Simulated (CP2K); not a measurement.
**B3LYP/6-31G(d) (spherical functions) run of Si2H5OF (SMILES O[SiH](F)[SiH3])**

Aim: the vertical singlet–triplet gap of Si2H5OF at B3LYP/6-31G* (spherical functions), from 2 runs. 

The results are computed with CP2K 2026.2.

2 further runs of the same task are left out: 2 set aside as unsound or not needed.

## 1. Starting point

The species is Si2H5OF (9 atoms), meant as a singlet with charge 0. SMILES: `O[SiH](F)[SiH3]`. The coordinates come from a PBE0-D4/def2-TZVP relaxation. This is one conformer, not always the lowest.

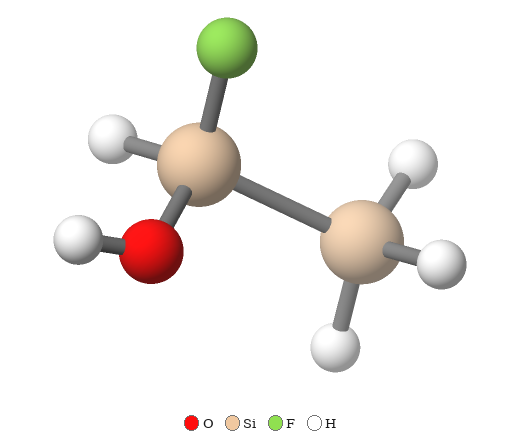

The structure, seen from a chosen angle (oxygen red, silicon light orange, fluorine green, hydrogen white).

## 2. A single-point energy at B3LYP/6-31G(d) (spherical functions)

The input, job.inp:

```
&GLOBAL
   PROJECT_NAME job
   RUN_TYPE ENERGY
   PRINT_LEVEL MEDIUM
&END GLOBAL
&FORCE_EVAL
   METHOD QS
   &DFT
      BASIS_SET_FILE_NAME ./6_31gs.basis
      POTENTIAL_FILE_NAME POTENTIAL
      CHARGE 0
      MULTIPLICITY 1
      &QS
         METHOD GAPW
         EPS_DEFAULT 1.0E-10
      &END QS
      &MGRID
         CUTOFF 280
         REL_CUTOFF 50
         NGRIDS 4
      &END MGRID
      &POISSON
         PERIODIC NONE
         POISSON_SOLVER MULTIPOLE
      &END POISSON
      &SCF
         SCF_GUESS ATOMIC
         EPS_SCF 1.0E-07
         MAX_SCF 80
         ADDED_MOS 10
         &DIAGONALIZATION
            ALGORITHM STANDARD
         &END DIAGONALIZATION
         &MIXING
            METHOD DIRECT_P_MIXING
            ALPHA 0.4
         &END MIXING
      &END SCF
      &XC
         &XC_FUNCTIONAL
            &HYB_GGA_XC_B3LYP
            &END HYB_GGA_XC_B3LYP
         &END XC_FUNCTIONAL
         &HF
            FRACTION 0.2
            &SCREENING
               EPS_SCHWARZ 1.0E-10
               SCREEN_ON_INITIAL_P F
            &END SCREENING
            &INTERACTION_POTENTIAL
               POTENTIAL_TYPE COULOMB
            &END INTERACTION_POTENTIAL
            &MEMORY
               MAX_MEMORY 1050
            &END MEMORY
         &END HF
      &END XC
      &PRINT
         &MOMENTS
            PERIODIC F
            REFERENCE COM
            MAX_MOMENT 1
         &END MOMENTS
         &MO ON
            ENERGIES T
            OCCUPATION_NUMBERS T
            NDIGITS 6
            &EACH
               QS_SCF 0
            &END EACH
            ADD_LAST NUMERIC
         &END MO
         &LOWDIN ON
         &END LOWDIN
         &HIRSHFELD OFF
         &END HIRSHFELD
      &END PRINT
   &END DFT
   &SUBSYS
      &CELL
         ABC [angstrom] 10.8 9.6 11.6
         PERIODIC NONE
      &END CELL
      &COORD
         UNIT bohr
         O     -0.7417175    -1.1542447     3.3412248
         Si    -1.5713073    -0.3034900     0.4869824
         F     -3.3553977     2.1425715     0.6035785
         Si     2.1448392     0.7012774    -1.6850688
         H     -1.9851573    -1.9003086     4.4276283
         H     -3.1456381    -2.2967731    -0.7192298
         H      1.5093243     1.6262983    -4.2617104
         H      3.7448703    -1.5971965    -1.9159933
         H      3.5674250     2.6939936    -0.3095371
      &END COORD
      &TOPOLOGY
         &CENTER_COORDINATES
         &END CENTER_COORDINATES
      &END TOPOLOGY
      &KIND O
         BASIS_SET 6-31Gs
         POTENTIAL ALL
         LEBEDEV_GRID 194
         RADIAL_GRID 100
      &END KIND
      &KIND Si
         BASIS_SET 6-31Gs
         POTENTIAL ALL
         LEBEDEV_GRID 194
         RADIAL_GRID 100
      &END KIND
      &KIND F
         BASIS_SET 6-31Gs
         POTENTIAL ALL
         LEBEDEV_GRID 194
         RADIAL_GRID 100
      &END KIND
      &KIND H
         BASIS_SET 6-31Gs
         POTENTIAL ALL
         LEBEDEV_GRID 194
         RADIAL_GRID 100
      &END KIND
   &END SUBSYS
&END FORCE_EVAL
```

Launch:

```bash
OMP_NUM_THREADS=1 cp2k.psmp -i job.inp > job.out 2>&1
```

Log:

```text
CP2K| version string:                                       CP2K version 2026.2
[...]
 GLOBAL| Method name                                                        CP2K
[...]
 GLOBAL| Run type                                                         ENERGY
[...]
 DFT| Spin restricted Kohn-Sham (RKS) calculation                            RKS
 DFT| Multiplicity                                                             1
[...]
 DFT| Charge                                                                   0
[...]
 FUNCTIONAL| HYB_GGA_XC_B3LYP:
[...]
 QS| Method:                                                                GAPW
[...]
 QS| Density cutoff [a.u.]:                                                140.0
[...]
 QS| Relative density cutoff [a.u.]:                                        25.0
[...]
                             - Atoms:                                          9
[...]
                             - Spherical basis functions:                     74
[...]
 Number of electrons:                                                         50
[...]
     1 P_Mix/Diag. 0.40E+00    6.2     0.49922147      -757.4393509304 -7.57E+02
[...]
    15 DIIS/Diag.  0.37E-07    1.9     0.00000002      -757.1447317250  1.14E-12
  *** SCF run converged in    15 steps ***
[...]
  Overlap energy of the core charge distribution:               0.00000023876015
  Self energy of the core charge distribution:               -435.84669419646877
  Core Hamiltonian energy:                                   -332.03446507634317
  Hartree energy:                                             111.46262913989067
  Exchange-correlation energy:                                -16.62325532288534
  Hartree-Fock Exchange energy:                               -12.18197740146763
[...]
                     Mulliken Population Analysis
 #  Atom  Element  Kind  Atomic population                           Net charge
       1     O        1          8.704042                             -0.704042
       2     Si       2         13.141592                              0.858408
       3     F        3          9.388759                             -0.388759
       4     Si       2         13.923238                              0.076762
       5     H        4          0.565858                              0.434142
       6     H        4          1.122633                             -0.122633
       7     H        4          1.054566                             -0.054566
       8     H        4          1.055846                             -0.055846
       9     H        4          1.043467                             -0.043467
 # Total charge                             50.000000                 -0.000000
[...]
  Dipole moment [Debye]
    X= -0.5002812E+00 Y= -0.1419087E+01 Z=  0.4388314E+00  Total=      1.5673744
 ENERGY| Total FORCE_EVAL ( QS ) energy [hartree]           -757.144731724995495
[...]
```

It took 34 s on 1 thread of Arm Neoverse V1, shared host; peak memory 0.69 GiB.

## 3. The triplet, same level

The input, molecule.inp:

```
&GLOBAL
  PROJECT_NAME molecule
  RUN_TYPE ENERGY
  PRINT_LEVEL MEDIUM
&END GLOBAL
&FORCE_EVAL
  METHOD QS
  &DFT
    BASIS_SET_FILE_NAME ./6_31gs.basis
    POTENTIAL_FILE_NAME POTENTIAL
    MULTIPLICITY 3
    SPIN_POLARIZED T
    &QS
      METHOD GAPW
      EPS_DEFAULT 1.0E-10
    &END QS
    &MGRID
      CUTOFF 280
      REL_CUTOFF 50
      NGRIDS 4
    &END MGRID
    &POISSON
      PERIODIC NONE
      POISSON_SOLVER MULTIPOLE
    &END POISSON
    &SCF
      SCF_GUESS ATOMIC
      EPS_SCF 1.0E-06
      MAX_SCF 60
      ADDED_MOS 3
      &DIAGONALIZATION
        ALGORITHM STANDARD
      &END DIAGONALIZATION
      &MIXING
        METHOD DIRECT_P_MIXING
        ALPHA 0.4
      &END MIXING
    &END SCF
    &XC
      &XC_FUNCTIONAL
        &HYB_GGA_XC_B3LYP
        &END HYB_GGA_XC_B3LYP
      &END XC_FUNCTIONAL
      &HF
        FRACTION 0.2
        &SCREENING
          EPS_SCHWARZ 1.0E-10
        &END SCREENING
        &MEMORY
          MAX_MEMORY 1050
        &END MEMORY
      &END HF
    &END XC
    &PRINT
      &MOMENTS
        PERIODIC F
        REFERENCE COM
        MAX_MOMENT 1
      &END MOMENTS
      &MO ON
        ENERGIES T
        OCCUPATION_NUMBERS T
        NDIGITS 6
        &EACH
          QS_SCF 0
        &END EACH
        ADD_LAST NUMERIC
      &END MO
      &LOWDIN ON
      &END LOWDIN
      &HIRSHFELD OFF
      &END HIRSHFELD
    &END PRINT
  &END DFT
  &SUBSYS
    &CELL
      ABC 10.8 9.6 11.6
      PERIODIC NONE
    &END CELL
    &COORD
      O     -0.392500    -0.610800     1.768100
      Si    -0.831500    -0.160600     0.257700
      F     -1.775600     1.133800     0.319400
      Si     1.135000     0.371100    -0.891700
      H     -1.050500    -1.005600     2.343000
      H     -1.664600    -1.215400    -0.380600
      H      0.798700     0.860600    -2.255200
      H      1.981700    -0.845200    -1.013900
      H      1.887800     1.425600    -0.163800
    &END COORD
    &TOPOLOGY
      &CENTER_COORDINATES
      &END CENTER_COORDINATES
    &END TOPOLOGY
    &KIND O
      BASIS_SET 6-31Gs
      POTENTIAL ALL
      LEBEDEV_GRID 194
      RADIAL_GRID 100
    &END KIND
    &KIND Si
      BASIS_SET 6-31Gs
      POTENTIAL ALL
      LEBEDEV_GRID 194
      RADIAL_GRID 100
    &END KIND
    &KIND F
      BASIS_SET 6-31Gs
      POTENTIAL ALL
      LEBEDEV_GRID 194
      RADIAL_GRID 100
    &END KIND
    &KIND H
      BASIS_SET 6-31Gs
      POTENTIAL ALL
      LEBEDEV_GRID 194
      RADIAL_GRID 100
    &END KIND
  &END SUBSYS
&END FORCE_EVAL
```

Launch:

```bash
OMP_NUM_THREADS=1 cp2k.psmp molecule.inp > molecule.out
```

Log:

```text
CP2K| version string:                                       CP2K version 2026.2
[...]
 GLOBAL| Method name                                                        CP2K
[...]
 GLOBAL| Run type                                                         ENERGY
[...]
 DFT| Spin unrestricted (spin-polarized) Kohn-Sham calculation               UKS
 DFT| Multiplicity                                                             3
[...]
 DFT| Charge                                                                   0
[...]
 FUNCTIONAL| HYB_GGA_XC_B3LYP:
[...]
 QS| Method:                                                                GAPW
[...]
 QS| Density cutoff [a.u.]:                                                140.0
[...]
 QS| Relative density cutoff [a.u.]:                                        25.0
[...]
                             - Atoms:                                          9
[...]
                             - Spherical basis functions:                     74
[...]
 Number of electrons:                                                         26
[...]
     1 P_Mix/Diag. 0.40E+00    7.3     0.28985457      -757.4724210855 -7.57E+02
[...]
    56 DIIS/Diag.  0.96E-06    3.3     0.00000098      -756.9056958910 -8.15E-10
  *** SCF run converged in    56 steps ***
[...]
  Overlap energy of the core charge distribution:               0.00000023876012
  Self energy of the core charge distribution:               -435.84669419646877
  Core Hamiltonian energy:                                   -332.01037851912020
  Hartree energy:                                             111.68741554049360
  Exchange-correlation energy:                                -16.57165971091758
  Hartree-Fock Exchange energy:                               -12.15650232076332
[...]
  Ideal and single determinant S**2 :                    2.000000       2.003058
[...]
                     Mulliken Population Analysis
 #  Atom  Element  Kind  Atomic population (alpha,beta) Net charge  Spin moment
       1     O        1         4.341199     4.313266    -0.654465     0.027933
       2     Si       2         6.988301     6.338048     0.673651     0.650253
       3     F        3         4.702354     4.631940    -0.334293     0.070414
       4     Si       2         7.374223     6.615620     0.010157     0.758603
       5     H        4         0.312412     0.266330     0.421258     0.046083
       6     H        4         0.613132     0.398007    -0.011139     0.215125
       7     H        4         0.525386     0.500659    -0.026045     0.024727
       8     H        4         0.523947     0.500618    -0.024565     0.023330
       9     H        4         0.619045     0.435513    -0.054558     0.183532
 # Total charge and spin       26.000000    24.000000    -0.000000     2.000000
[...]
  Dipole moment [Debye]
    X= -0.4059503E+00 Y= -0.1464885E+01 Z= -0.5478424E-01  Total=      1.5210807
 ENERGY| Total FORCE_EVAL ( QS ) energy [hartree]           -756.905695891007667
[...]
```

It took 3.2 min on 1 thread of Arm Neoverse V1, shared host; peak memory 0.85 GiB.

## 4. Outcome

At B3LYP/6-31G* (spherical functions):

| quantity | value |
| --- | --- |
| singlet: total energy | -757.14473 Eh |
| singlet: dipole moment | 1.57 D |
| singlet: HOMO energy | -7.93 eV |
| singlet: LUMO energy | 0.13 eV |
| singlet: HOMO–LUMO gap | 8.05 eV |
| triplet: total energy | -756.90570 Eh |
| triplet: dipole moment | 1.52 D |
| triplet: HOMO energy (highest over α and β) | -1.83 eV |
| triplet: ⟨S²⟩ | 2.003 |
| vertical energy of the triplet above the singlet | 6.504 eV |

In words: At this shape the triplet lies 6.50 eV (628 kJ/mol) above the singlet.
